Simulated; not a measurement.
**The Nb2COS MXene monolayer between two gates**

How does the Nb2COS MXene monolayer take up charge from its gate?

Main program and level: unnamed code; plane-wave DFT, PBE-D3(BJ), built-in PAW.

## Step 1: Starting point

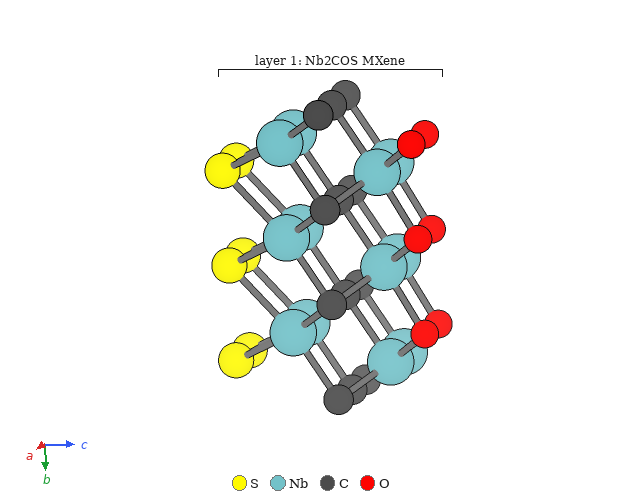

The starting structure, seen from the side, with the c axis across the page (sulfur yellow, niobium teal, carbon dark grey, oxygen red). 2×3×1 cells are drawn. Some periodic images of atoms are drawn too.

The cell holds 5 atoms: 1 S, 2 Nb, 1 C and 1 O. Cell: a = 3.151 Å, b = 3.151 Å, c = 41.759 Å, α = 90.0°, β = 90.0°, γ = 120.0°. Vacuum lies along c.

## Step 2: Relaxation

The starting cell is a guess, so the in-plane lattice and the atoms are relaxed first, with the slab cut off from its images along the normal.

Input file input.yaml:

```yaml
crystal:
  lattice:
    - [3.150576, 0.0, 0.0]
    - [-1.575288, 2.7284788526, 0.0]
    - [0.0, 0.0, 41.758695257]
  atoms:
    - { symbol: S, position: [0.3333333333, 0.6666666667, 0.435837372] }
    - { symbol: Nb, position: [0.6666666667, 0.3333333333, 0.4778095303] }
    - { symbol: C, position: [0.0, 0.0, 0.5075789793] }
    - { symbol: Nb, position: [0.3333333333, 0.6666666667, 0.5373484284] }
    - { symbol: O, position: [0.6666666667, 0.3333333333, 0.564162628] }
  periodic: [true, true, false]
kpoints:
  mp_grid: { grid: [12, 12, 1] }
hamiltonian:
  xc: pbe
  dispersion: d3bj
scf:
  occupations: { method: fermi_dirac, width: 0.05 }
  convergence: { dr2_threshold: 1.0e-09 }
relax:
  f_tol: 0.004
  max_steps: 90
  cell: {}
output:
  write_potential: true
  write_density: true
  volumetric_format: npy
```

On the command line:

```sh
dft run input.yaml --threads 8 --pin off --max-ram 12288MiB --backend cpu --events-out ev --progress --plain --runs-dir out
```

Numbers of over 12 decimals in the logs are rounded to 6 here.

Output:

```text
Warning: relax.cell: scf.convergence.dr2_threshold = 1e-9 eV is looser than the 2.11963634445e-10 eV advised for a relaxation that steers and ends on the stress (1e-10 eV for each atom of the cell: 5, times the square of relax.cell.stress_2d_tol = 0.05 N/m over 15.4 Å (the atoms' height at the walk's start and 5 Å past either face), 3.255e-2 GPa, over a crystal's default 0.05). What an SCF threshold leaves in a stress goes as its square root, and in the free energy as the threshold itself, and one threshold admits the most on a small cell: [figures from the program's tests cut] Set scf.convergence.dr2_threshold to 2.11963634445e-10 eV or tighter. [rest of the remark cut]
Engine: dft, aarch64-unknown-linux-gnu
Pseudopotentials: kind: paw
Pseudopotential: S, paw, valence charge 6, recommended cutoff 420 eV (normal), S.paw
Pseudopotential: Nb, paw, valence charge 13, recommended cutoff 420 eV (normal), Nb.paw
Pseudopotential: C, paw, valence charge 4, recommended cutoff 420 eV (normal), C.paw
Pseudopotential: O, paw, valence charge 6, recommended cutoff 420 eV (normal), O.paw
Functional definition: PBE
  parameter kappa = 0.804
  parameter beta = 0.066725
  exchange = pbe_x(kappa = kappa, mu = beta*pi^2/3)
  correlation = pbe_c(beta = beta)
Crystal: 5 atoms, lattice volume = 358.969 Å³
Basis set: ecut = 420 eV, 6931 PW (Γ), exchange–correlation on 48×48×576 points (8 copies of the dense FFT grid, shifted against one another)
Bands: 26, of which v1, the nominal top of the filled ones, is band 21 counted from 1 (20 counted from 0)
Symmetry: 6 space group operations
Space group: P3m1 (ITA 156), of the structure as read, at distance tolerance 7.1e-5 Å
k-points: 19 of 144 (time reversal used)
Non-local potential: S, projectors of the file, l = 0: 2, l = 1: 2, l = 2: 2
Non-local potential: Nb, projectors of the file, l = 0: 3, l = 1: 2, l = 2: 2, l = 3: 1
Non-local potential: C, projectors of the file, l = 0: 2, l = 1: 2, l = 2: 1
Non-local potential: O, projectors of the file, l = 0: 2, l = 1: 2, l = 2: 1
PAW form: soft (Blöchl's): semilocal exchange-correlation on the pseudo side does not see the compensation charge
PAW one-centre angular grid: S, 110 points (default); XC on 64 Gauss nodes
PAW one-centre angular grid: Nb, 590 points (default); XC on 64 Gauss nodes
PAW one-centre angular grid: C, 110 points (default); XC on 64 Gauss nodes
PAW one-centre angular grid: O, 110 points (default); XC on 64 Gauss nodes
Initial density: superposition of atomic densities (neutral atoms: chi_scale 0, normalization atom), corrected by the library's trained network
Initial wavefunctions: pseudopotential atomic-orbital guess
Functional: x = pbe(κ = 0.804, μ = 0.219515), c = pbe(β = 0.066725)
SCF iter   1: F=—  HF=-10830.323504 eV  |F-HF|=—  |Δ(HF+E_count)|=         —  Δρ=2.89e-3  dr2=1.19e-1  ethr=1.77e-3  ⟨swp⟩=13.3  Hψ=3904  notcnv=0
preconditioner: auto → LDOS  [metal: Δε(μ)=0.053 eV  Ē_g=8.167 eV  σ=0.050 eV  W_gap=0.25  n_scr=24 (ndim 8)  ℏωp=10.0 eV  f_vac=0.790  D(μ)=2.01/eV (n_scr^D=12)  β→1.0]
SCF iter   2: F=—  HF=-10830.321529 eV  |F-HF|=—  |Δ(HF+E_count)|=   1.97e-3  Δρ=1.35e-3  dr2=6.52e-3  ethr=2.84e-4  ⟨swp⟩=3.6  Hψ=1106  notcnv=0  defer=1
SCF iter   3: F=—  HF=-10830.320593 eV  |F-HF|=—  |Δ(HF+E_count)|=   9.36e-4  Δρ=5.63e-4  dr2=1.32e-3  ethr=1.55e-5  ⟨swp⟩=4.1  Hψ=1380  notcnv=0  defer=1
SCF iter   4: F=—  HF=-10830.320418 eV  |F-HF|=—  |Δ(HF+E_count)|=   1.75e-4  Δρ=1.18e-4  dr2=1.25e-4  ethr=3.14e-6  ⟨swp⟩=2.7  Hψ=915  notcnv=0  defer=1
SCF iter   5: F=—  HF=-10830.320412 eV  |F-HF|=—  |Δ(HF+E_count)|=   6.34e-6  Δρ=2.28e-5  dr2=2.92e-6  ethr=2.99e-7  ⟨swp⟩=2.9  Hψ=954  notcnv=0  defer=1
SCF iter   6: F=—  HF=-10830.320392 eV  |F-HF|=—  |Δ(HF+E_count)|=   2.01e-5  Δρ=4.73e-6  dr2=2.10e-7  ethr=6.96e-9  ⟨swp⟩=3.6  Hψ=1174  notcnv=0  defer=1
SCF iter   7: F=—  HF=-10830.320392 eV  |F-HF|=—  |Δ(HF+E_count)|=   1.43e-7  Δρ=1.26e-6  dr2=5.71e-9  ethr=5.00e-10  ⟨swp⟩=3.8  Hψ=1152  notcnv=0  defer=1
SCF iter   8: F=-10830.320392 eV  HF=-10830.320392 eV  |F-HF|=1.25e-8  |Δ(HF+E_count)|=   3.16e-8  Δρ=3.60e-7  dr2=9.31e-10  ethr=2.38e-12  ⟨swp⟩=14.7  Hψ=4948  notcnv=0
SCF 1 converged in 8 iterations: F = -10830.320392 eV  dr2 = 9.31e-10
  greatest PAW one-centre occupation: 0.998 electrons in one spin orbital (limit 2), on the Nb atom at site 3 (counted from 0), in its partial waves of l = 0
relax step   1: F+E_penalty+E_count = -10830.32039181 eV  Δ(F+E_penalty+E_count) = +0.000e0 eV  max|allowed force component| = 9.302e-1 eV/Å  Δτ_max = 0.0000 Å  P = -0.523 N/m  Ω = 358.969 Å³  fix = [c, alpha, beta]  reactions: c -0.000 N/m  (8 SCF iters, accepted)
Crystal: 5 atoms, lattice volume = 372.195 Å³
Basis set: ecut = 420 eV, 7399 PW (Γ), exchange–correlation on 48×48×576 points (8 copies of the dense FFT grid, shifted against one another)
Initial density: handed on by an earlier stage of this run
Initial wavefunctions: those handed on with the density
iter 1 solved again at ethr=4.64e-4 eV; its pass at ethr=3.10e-3 eV (dr2=1.95e-1 eV) is discarded
SCF iter   1: F=—  HF=-10830.359008 eV  |F-HF|=—  |Δ(HF+E_count)|=         —  Δρ=6.85e-3  dr2=1.98e-1  ethr=4.64e-4  ⟨swp⟩=2.3  Hψ=4911  notcnv=0
preconditioner: auto → LDOS  [metal: Δε(μ)=0.035 eV  Ē_g=8.236 eV  σ=0.050 eV  W_gap=0.17  n_scr=24 (ndim 8)  ℏωp=9.8 eV  f_vac=0.801  D(μ)=2.34/eV (n_scr^D=14)  β→1.0]
SCF iter   2: F=—  HF=-10830.324551 eV  |F-HF|=—  |Δ(HF+E_count)|=   3.45e-2  Δρ=3.35e-3  dr2=6.09e-2  ethr=4.64e-4  ⟨swp⟩=4.1  Hψ=1290  notcnv=0
SCF iter   3: F=—  HF=-10830.310606 eV  |F-HF|=—  |Δ(HF+E_count)|=   1.39e-2  Δρ=5.97e-4  dr2=3.13e-3  ethr=1.45e-4  ⟨swp⟩=3.1  Hψ=1116  notcnv=0
SCF iter   4: F=—  HF=-10830.310397 eV  |F-HF|=—  |Δ(HF+E_count)|=   2.09e-4  Δρ=2.00e-4  dr2=1.45e-4  ethr=7.45e-6  ⟨swp⟩=3.3  Hψ=1106  notcnv=0
SCF iter   5: F=—  HF=-10830.310382 eV  |F-HF|=—  |Δ(HF+E_count)|=   1.49e-5  Δρ=4.84e-5  dr2=2.00e-5  ethr=3.45e-7  ⟨swp⟩=3.2  Hψ=1120  notcnv=0
SCF iter   6: F=—  HF=-10830.310417 eV  |F-HF|=—  |Δ(HF+E_count)|=   3.47e-5  Δρ=1.87e-5  dr2=3.31e-6  ethr=4.76e-8  ⟨swp⟩=3.8  Hψ=1041  notcnv=0
SCF iter   7: F=—  HF=-10830.310413 eV  |F-HF|=—  |Δ(HF+E_count)|=   3.89e-6  Δρ=5.72e-6  dr2=4.79e-7  ethr=7.88e-9  ⟨swp⟩=3.6  Hψ=1053  notcnv=0
SCF iter   8: F=—  HF=-10830.310413 eV  |F-HF|=—  |Δ(HF+E_count)|=   1.48e-7  Δρ=1.69e-6  dr2=3.12e-8  ethr=1.14e-9  ⟨swp⟩=3.6  Hψ=1076  notcnv=0
SCF iter   9: F=—  HF=-10830.310413 eV  |F-HF|=—  |Δ(HF+E_count)|=   6.42e-9  Δρ=5.70e-7  dr2=2.20e-9  ethr=7.42e-11  ⟨swp⟩=3.6  Hψ=1177  notcnv=0
[...]
SCF iter   2: F=—  HF=-10830.345892 eV  |F-HF|=—  |Δ(HF+E_count)|=   1.17e-2  Δρ=2.17e-3  dr2=2.79e-2  ethr=3.51e-4  ⟨swp⟩=3.7  Hψ=1112  notcnv=0
SCF iter   3: F=—  HF=-10830.341446 eV  |F-HF|=—  |Δ(HF+E_count)|=   4.45e-3  Δρ=1.00e-3  dr2=6.03e-3  ethr=6.65e-5  ⟨swp⟩=2.7  Hψ=1129  notcnv=0
SCF iter   4: F=—  HF=-10830.340202 eV  |F-HF|=—  |Δ(HF+E_count)|=   1.24e-3  Δρ=2.98e-4  dr2=6.07e-4  ethr=1.44e-5  ⟨swp⟩=3.7  Hψ=1202  notcnv=0
SCF iter   5: F=—  HF=-10830.340115 eV  |F-HF|=—  |Δ(HF+E_count)|=   8.72e-5  Δρ=8.94e-5  dr2=1.08e-4  ethr=1.44e-6  ⟨swp⟩=3.5  Hψ=1141  notcnv=0
SCF iter   6: F=—  HF=-10830.340103 eV  |F-HF|=—  |Δ(HF+E_count)|=   1.12e-5  Δρ=2.40e-5  dr2=4.77e-6  ethr=2.58e-7  ⟨swp⟩=3.3  Hψ=892  notcnv=0
SCF iter   7: F=—  HF=-10830.340115 eV  |F-HF|=—  |Δ(HF+E_count)|=   1.16e-5  Δρ=4.90e-6  dr2=9.74e-8  ethr=1.14e-8  ⟨swp⟩=3.4  Hψ=1197  notcnv=0
SCF iter   8: F=—  HF=-10830.340114 eV  |F-HF|=—  |Δ(HF+E_count)|=   4.34e-7  Δρ=1.26e-6  dr2=8.39e-9  ethr=2.32e-10  ⟨swp⟩=3.8  Hψ=1205  notcnv=0
SCF iter   9: F=-10830.340115 eV  HF=-10830.340115 eV  |F-HF|=1.17e-8  |Δ(HF+E_count)|=   5.59e-8  Δρ=3.63e-7  dr2=3.70e-10  ethr=2.38e-12  ⟨swp⟩=13.7  Hψ=4785  notcnv=0
SCF 3 converged in 9 iterations: F = -10830.340115 eV  dr2 = 3.70e-10
relax step   3: F+E_penalty+E_count = -10830.34011452 eV  Δ(F+E_penalty+E_count) = -1.972e-2 eV  max|allowed force component| = 1.355e0 eV/Å  Δτ_max = 0.0964 Å  P = +2.510 N/m  Ω = 360.664 Å³  energy of the carried Pulay correction = -5.257e-4 eV  fix = [c, alpha, beta]  reactions: c +0.000 N/m  (9 SCF iters, accepted)
[...]
relax step   4: F+E_penalty+E_count = -10830.39332994 eV  Δ(F+E_penalty+E_count) = -5.322e-2 eV  max|allowed force component| = 8.003e-2 eV/Å  Δτ_max = 0.0371 Å  P = -0.271 N/m  Ω = 364.498 Å³  energy of the carried Pulay correction = -1.706e-3 eV  fix = [c, alpha, beta]  reactions: c -0.000 N/m  (9 SCF iters, accepted)
[...]
relax step   5: F+E_penalty+E_count = -10830.39374057 eV  Δ(F+E_penalty+E_count) = -4.106e-4 eV  max|allowed force component| = 2.489e-2 eV/Å  Δτ_max = 0.0046 Å  P = +0.118 N/m  Ω = 363.960 Å³  energy of the carried Pulay correction = -1.541e-3 eV  fix = [c, alpha, beta]  reactions: c +0.000 N/m  (8 SCF iters, accepted)
[...]
relax step   6: F+E_penalty+E_count = -10830.39372711 eV  Δ(F+E_penalty+E_count) = +1.346e-5 eV  max|allowed force component| = 1.063e-3 eV/Å  Δτ_max = 0.0016 Å  P = +0.004 N/m  Ω = 364.202 Å³  energy of the carried Pulay correction = -1.615e-3 eV  fix = [c, alpha, beta]  reactions: c +0.000 N/m  (7 SCF iters, accepted)
Initial wavefunctions: pseudopotential atomic-orbital guess (no wavefunctions were taken with the density)
iter 1 solved again at ethr=2.31e-7 eV; its pass at ethr=3.10e-3 eV (dr2=9.69e-5 eV) is discarded
SCF iter   1: F=—  HF=-10830.395096 eV  |F-HF|=—  |Δ(HF+E_count)|=         —  Δρ=4.61e-5  dr2=8.66e-7  ethr=2.31e-7  ⟨swp⟩=6.7  Hψ=6510  notcnv=0
preconditioner: auto → LDOS  [metal: Δε(μ)=0.051 eV  Ē_g=8.243 eV  σ=0.050 eV  W_gap=0.25  n_scr=24 (ndim 8)  ℏωp=9.9 eV  f_vac=0.795  D(μ)=2.27/eV (n_scr^D=14)  β→1.0]
SCF iter   2: F=—  HF=-10830.395520 eV  |F-HF|=—  |Δ(HF+E_count)|=   4.24e-4  Δρ=1.41e-5  dr2=5.05e-7  ethr=2.06e-9  ⟨swp⟩=4.2  Hψ=1444  notcnv=0
SCF iter   3: F=—  HF=-10830.395517 eV  |F-HF|=—  |Δ(HF+E_count)|=   3.47e-6  Δρ=2.09e-6  dr2=2.51e-8  ethr=1.20e-9  ⟨swp⟩=2.9  Hψ=865  notcnv=0
SCF iter   4: F=—  HF=-10830.395520 eV  |F-HF|=—  |Δ(HF+E_count)|=   3.29e-6  Δρ=6.21e-7  dr2=1.50e-9  ethr=5.97e-11  ⟨swp⟩=3.7  Hψ=1159  notcnv=0
SCF iter   5: F=-10830.395520 eV  HF=-10830.395520 eV  |F-HF|=3.19e-8  |Δ(HF+E_count)|=   1.31e-7  Δρ=1.48e-7  dr2=2.16e-10  ethr=2.38e-12  ⟨swp⟩=17.2  Hψ=5002  notcnv=0
SCF 7 converged in 5 iterations: F = -10830.395520 eV  dr2 = 2.16e-10
relax step   7: F+E_penalty+E_count = -10830.39552001 eV  Δ(F+E_penalty+E_count) = -1.793e-3 eV  max|allowed force component| = 9.547e-4 eV/Å  Δτ_max = 0.0000 Å  P = +0.040 N/m  Ω = 364.202 Å³  fix = [c, alpha, beta]  reactions: c +0.000 N/m  stress off target by 3.96e-2 N/m on what of the cell is left free  SCF on the basis re-selected at this cell (its energy is not comparable with the rows above)  (5 SCF iters)
basis re-selected at this cell: Δ(F+E_penalty+E_count) = -1.793e-3 eV, ΔP = +0.036 N/m vs the last step (what re-selecting the basis moved, of the pressure what is left beyond the Pulay correction that the steps carried, after the strain that the cell walked since its last selection, with what the two solves' SCF thresholds leave and, on support functions, any second-order correction that the steps lacked; it is no m [...]
WARN: The output density's exchange-correlation potential varies sharply where the density is thin. Do not read a vacuum level from v_tot or v_xc, or from such a field of the output density. On a cell that repeats whose density bears no net charge and no dipole along the vacuum's axis use v_es (v_loc + v_h of the components); under efield.dipole_correction with no amplitude use v_es + v_field, which holds any externa [...]
SCF converged after 5 iterations
Free energy (F): -10830.395520 eV
Harris-Foulkes:  -10830.395520 eV  (|F-HF|=3.19e-8)
Internal energy: -10830.378304 eV  (E = F + TS)
E sigma→0 (E₀):  -10830.386912 eV
Entropy (-TS):   -0.017216 eV (-3.443 meV/atom)
Fermi energy:    -5.538693 eV
--- Per-component energies (eV) ---
  E_band       = -1004.571865
  E_kinetic    = 1161.646648
  E_local      = -155954.304162  (includes V_loc(G=0)·N_el)
  E_nonlocal   = 337.464551
  E_hartree    = 77189.995807
  E_xc         = -572.489386
  E_vxc        = -670.309752  (∫ρ·V_xc dr)
  E_paw        = -7001.883087  (= ΣΔE_a)
  E_vpaw       = -259.063497  (= ΣTr[D̂ρ^β])
  E_aug_tail   = 0.002449  (compensation charges beyond the density's cutoff)
  E_ewald      = 74010.779820
  E_disp       = -1.590945  (pairwise vdW)
  E_smearing   = -0.017216  (= −TS)
  E_closure    = 0.000000  (closes the sum)
  Σ components = -10830.395520   (vs F -10830.395520, Δ=0.00e0)
--- Forces (eV/Å), atoms counted from 1 ---
  atom   1  S      0.00000000    -0.00000000    -0.00063441
  atom   2  Nb    -0.00000000     0.00000000    -0.00036955
  atom   3  C      0.00000000    -0.00000000     0.00095430
  atom   4  Nb     0.00000000     0.00000000    -0.00054111
  atom   5  O      0.00000000     0.00000000     0.00058854
  max |Σ_I F_I| component: 2.23e-6 eV/Å
--- 2D stress c σ (N/m, compression-positive) ---
        0.039620       0.000000      -0.000000
        0.000000       0.039620      -0.000000
       -0.000000      -0.000000       0.000000
  P = ½ c Tr σ = 0.0396 N/m
--- Band table (eV; the first three rows and the last of 19) ---
  k-point 0: bands = [... 17 lower, -7.8453, -6.3035, -6.3035, -5.9584, -5.9584, -5.7125, -4.2584, -4.2584, ... 1 higher]
  k-point 1: bands = [... 17 lower, -7.7676, -6.9979, -6.7438, -6.0968, -5.5088, -5.2298, -4.2349, -4.1382, ... 1 higher]
  k-point 2: bands = [... 17 lower, -8.4981, -7.3973, -7.0874, -6.5379, -5.1561, -4.7201, -4.1883, -3.6713, ... 1 higher]
  k-point 18: bands = [... 17 lower, -9.5494, -9.1009, -8.8811, -5.0246, -4.8024, -4.1294, -3.4691, -3.0223, ... 1 higher]
  the weakly bound empty levels are not read free of the cell's end (no_gap_told)
--- Relaxed structure (6 steps of the walk, 5 accepted, 1 SCFs on fresh bases) ---
  F+E_penalty+E_count = -10830.39552001 eV   max|allowed force component| = 9.547e-4 eV/Å   (the final SCF, on the basis selected at the relaxed cell)
  cell:  # Å, volume = 364.2016 Å³
    - [3.173454, 0, 0]
    - [-1.586727, 2.748292, 0]
    - [0, 0, 41.758695257]
  atoms:
    - { symbol: S, position: [0.333333, 0.666667, 0.438107] }
    - { symbol: Nb, position: [0.666667, 0.333333, 0.478031] }
    - { symbol: C, position: [-1.8765426177828454e-19, 0, 0.507502] }
    - { symbol: Nb, position: [0.333333, 0.666667, 0.536990] }
    - { symbol: O, position: [0.666667, 0.333333, 0.562107] }
```

Wall time 22 s (8 threads of Arm Neoverse V1, shared host); peak memory 0.98 GiB; 2.7 min of CPU time.

Step by step:

| step | energy less that of the first step (eV) | largest force component (eV/Å) | volume (Å³) |
| --- | --- | --- | --- |
| 1 | 0.0000 | 0.9302 | 358.97 |
| 2 | 0.0100 | 0.6459 | 372.20 |
| 3 | -0.0197 | 1.3551 | 360.66 |
| 4 | -0.0729 | 0.0800 | 364.50 |
| 5 | -0.0733 | 0.0249 | 363.96 |
| 6 | -0.0733 | 0.0011 | 364.20 |
| 7* | -0.0751 | 0.0010 | 364.20 |

Relaxation steps marked * repeat the geometry before them on a plane-wave basis chosen anew for their cell, so energy and pressure can jump there. Relaxation step 2 was tried and not accepted.

The run keeps the 6 symmetry operations that it works with, so distortions that break them were not tested.

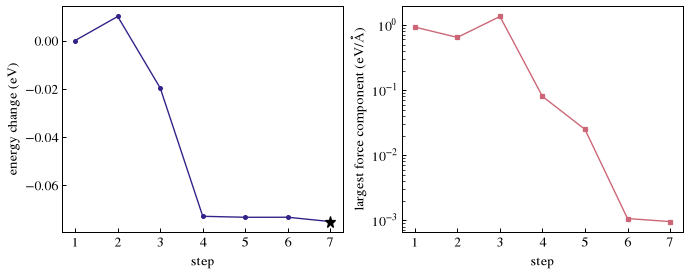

Energy and largest force along the relaxation. Stars mark steps on a basis chosen anew.

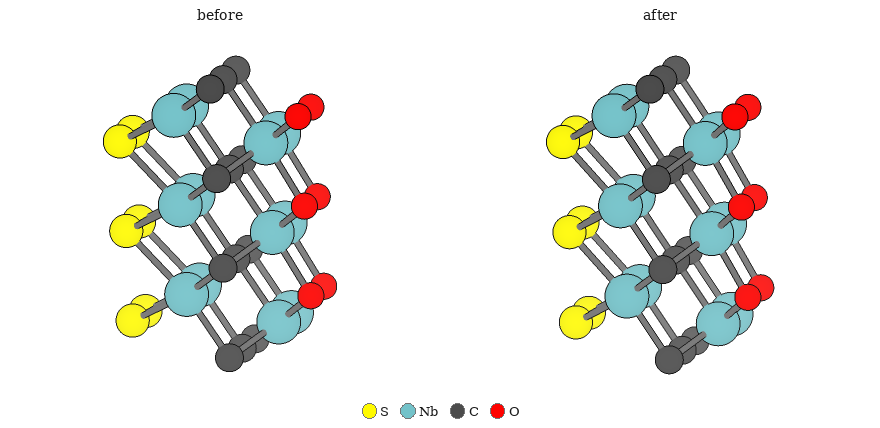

Before and after, at one scale.

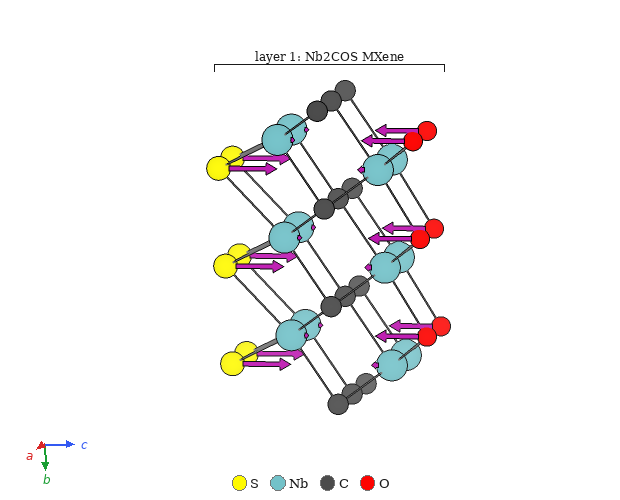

Displacements in the relaxation, exaggerated, measured against the changing cell; the longest in the cell stands for 0.09 Å. 2×3×1 cells are drawn. Some periodic images of atoms are drawn too.

| cell as run | before | after | change |
| --- | --- | --- | --- |
| a (Å) | 3.151 | 3.173 | +0.7 % |
| b (Å) | 3.151 | 3.173 | +0.7 % |

The atoms that moved most (Å, along periodic axes as changes of fractional coordinates times the final cell, across vacuum about the mean position):

| atom | dx | dy | dz | length |
| --- | --- | --- | --- | --- |
| S1 | 0.000 | 0.000 | 0.095 | 0.095 |
| O5 | 0.000 | 0.000 | -0.086 | 0.086 |
| Nb4 | 0.000 | 0.000 | -0.015 | 0.015 |
| Nb2 | 0.000 | 0.000 | 0.009 | 0.009 |

Final coordinates:

```xyz
5
Lattice="3.1735 0.0000 0.0000 -1.5867 2.7483 0.0000 0.0000 0.0000 41.7587" Properties=species:S:1:pos:R:3
S     0.0000    1.8322   18.2948
Nb    1.5867    0.9161   19.9620
C     0.0000    0.0000   21.1926
Nb    0.0000    1.8322   22.4240
O     1.5867    0.9161   23.4728
```

Numbers from this step:

| Property | Result |
| --- | --- |
| energy at zero smearing | -10830.3869 eV |

The lattice constant a goes from 3.151 to 3.173 Å.

[end of part 1 of 3]

[Logs are printed without paths, hosts, clocks, repeated set-up lines and the standing remarks that a program may print on its own settings, such as how far it seeks lower states.]

[Hosts, paths, dates, database ids (printed as entryN), source tags and the programs' standing remarks are cut or masked in the printed files.]

[Maps of the electrostatic potential energy from the program leave out the sawtooth potential of an applied field or a dipole correction, so their vacuum need not be flat; planar profiles and work functions include it.]
